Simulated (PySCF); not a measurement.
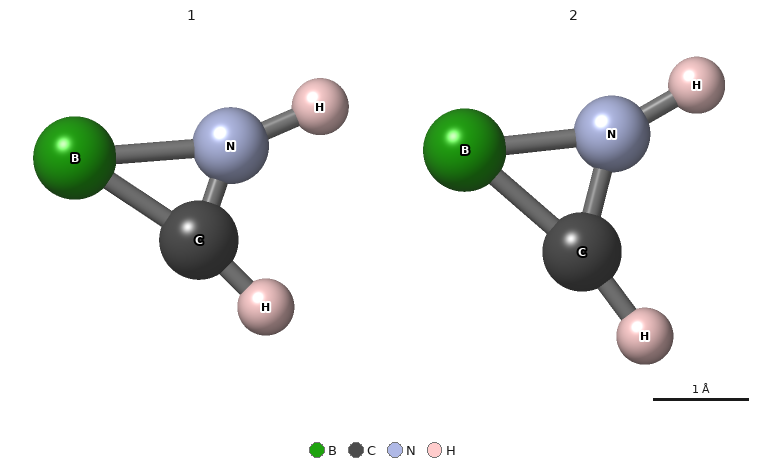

Two geometries of CH2BN, drawn at one scale. One is the start of a relaxation, the other its converged end. A ball-and-stick model, seen face on.

These are results of RKS PBE-D4/def2-SVP, density fitting in PySCF, not measurements. 

Which geometry has the lower energy?

Answer. Structure 2 is the relaxed one. An H atom moves most after the best rigid fit: 0.31 Å. By element the largest moves are H 0.31 Å, C 0.12 Å, N 0.12 Å, B 0.12 Å. Near-neighbour distances that change, for instance: C–N 1.052 → 1.283 Å, C–H 0.997 → 1.107 Å, B–N 1.651 → 1.565 Å, B–C 1.568 → 1.636 Å. Bond angles that change, for instance: N–C–H 116.2° → 128.9°, B–C–N 75.3° → 63.5°, C–B–N 38.0° → 47.2°. After 9 geometry steps the energy has fallen by 81.5 kcal/mol.

Time and hardware: the PySCF run behind this (5 atoms in its input) needed 23 s on 2 threads of Arm Neoverse V1. The host was shared with other jobs.
